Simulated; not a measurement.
# Relaxation around As on the C site in C

As on the C site in C, a crystal with space group Fd3̄m: charge state −1, in a supercell of 128 atoms whose total spin moment was set to 2 μB. The atoms were relaxed with PBEsol.

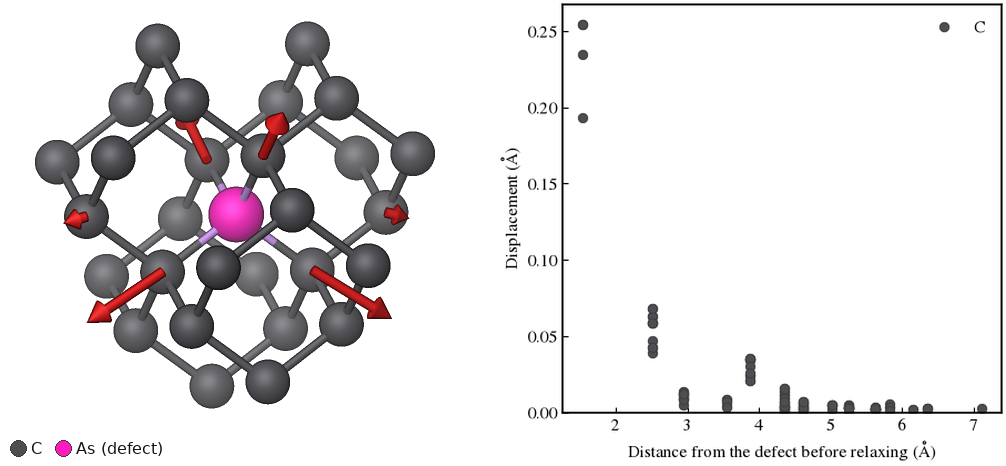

Left: the surroundings of the defect before relaxing, with arrows 6 times as long as the displacements. Right: how far each other atom moves.

The nearest neighbours of the As atom are four C. Their distance from it grows from 1.54 to 1.77 Å on average. The largest displacement of another atom is 0.25 Å; beyond 5.0 Å, half the shortest distance between a defect and its periodic image, no atom moves by more than 0.01 Å.

The run (relaxation of atoms, PBEsol, spin-polarised, AsC127, 128 atoms, charge -1, k-mesh 1×1×1, cutoff 420 eV) took 6.8 min on 4 threads of Arm Neoverse V1, shared host.
